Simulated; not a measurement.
C5H3ClFN (SMILES Fc1ncccc1Cl)

Input file:

```
crystal:
  periodic: [false, false, false]
  atoms:
    - {symbol: C, position_ang: [-2.268277, 0.198887, 0.183152]}
    - {symbol: C, position_ang: [-0.004715, 0.355008, 0.230058]}
    - {symbol: C, position_ang: [0.148484, -1.023126, 0.336975]}
    - {symbol: C, position_ang: [-0.998475, -1.816195, 0.367270]}
    - {symbol: C, position_ang: [-2.241578, -1.200247, 0.288937]}
    - {symbol: Cl, position_ang: [-3.704838, -2.103048, 0.318895]}
    - {symbol: F, position_ang: [-3.434893, 0.809350, 0.107719]}
    - {symbol: N, position_ang: [-1.197964, 0.943846, 0.155185]}
    - {symbol: H, position_ang: [0.867678, 1.015995, 0.202949]}
    - {symbol: H, position_ang: [1.141232, -1.472205, 0.396218]}
    - {symbol: H, position_ang: [-0.943547, -2.903301, 0.449780]}
basis:
  gaussian: {orbitals: def2-SVPD}
magnetization: {spin_polarized: false, initial_magnetization: 0}
hamiltonian: {xc: pbe0}
output: {forces: true, orbitals: {seedname: orbitals}}
```

Launched as:

```sh
dft run input.yaml --threads 4 --pin off --max-ram 7830MiB --events-out events.jsonl --progress --plain --runs-dir runs
```

Geometry: PBE0-D3(BJ)/def2-SVP.

Method: isolated molecule in a Gaussian basis; Kohn-Sham density functional theory, functional PBE0.

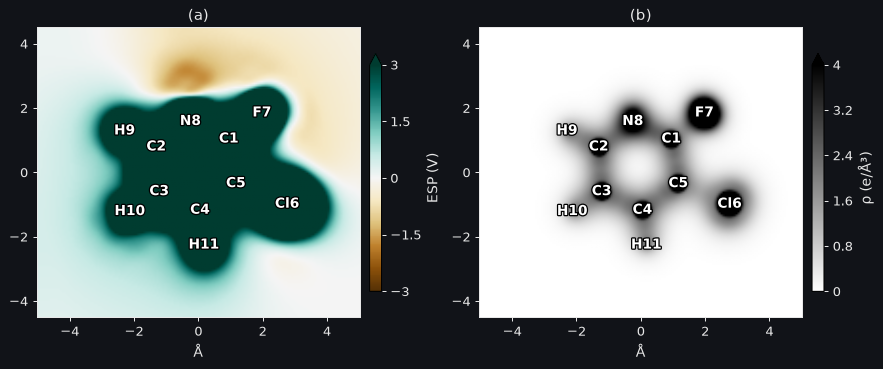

Figure 1. (a) molecular electrostatic potential; (b) electron density on the molecular plane.

Question: What does the map show?

Answer: Atoms in the plane: C, Cl, F, N and H.
C–N (1.30 Å): the density is about 2.6 e/Å³ at the midpoint.
C–F (1.32 Å): ρ at the midpoint is about 2.5 e/Å³.
C–C (1.39 Å): ρ is about 2.1 e/Å³ halfway.
C–Cl (1.72 Å): ρ at the midpoint is about 1.5 e/Å³.
C–H (1.09 Å): the density is about 2 e/Å³ at the midpoint.
In this plane, outside the dense part of the molecule, the potential is most negative (−1.7 V) near N8.

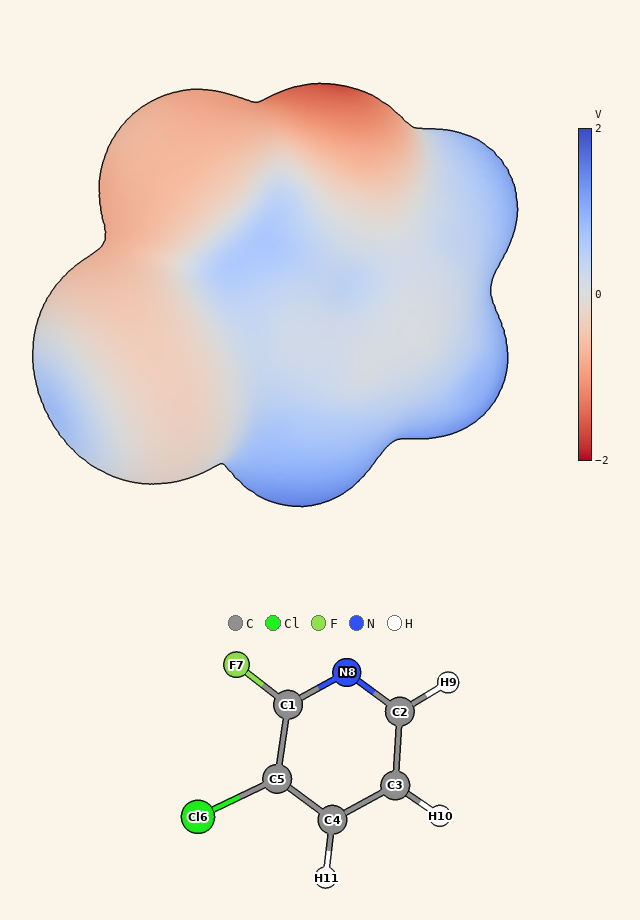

Figure 2. The molecular electrostatic potential painted on the density surface at 0.002 e/bohr³, seen at a tilt; the colour scale runs from red (negative) to blue (positive). The bare structure is drawn below in the same view.

Question: Describe the electrostatic potential map.

Answer: The most negative region (about −1.5 V) lies over N8, the most positive (about +1.5 V) over H10 and H11. Cl6 shows a σ-hole: about +0.7 V at the tip opposite its bond, against about −0.3 V on its flanks. N8 is a likely acceptor of a hydrogen bond.

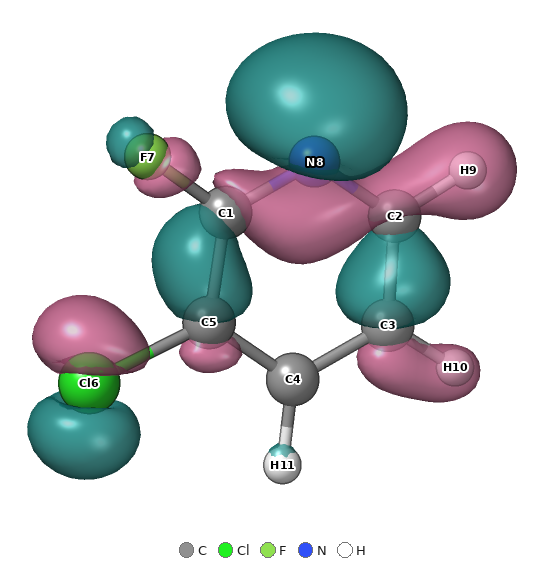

Figure 3. The HOMO−1 at ±0.1 Å⁻³ᐟ² (teal and pink are the two phases), seen at a tilt.

Question: Describe this orbital and give its energy.

Answer: It lies mainly on N8 (about 55 %), C2 (about 10 %), C1 (about 10 %) and Cl6 (about 10 %); it is symmetric in the molecular plane (an in-plane orbital: σ, lone-pair or in-plane π type). Its energy is −8.41 eV.

Cost: the run behind this (11 atoms in its input) needed 5.1 s of wall time on 4 threads of Arm Neoverse V1. The host was shared, so the time is rough. The program was a development build.
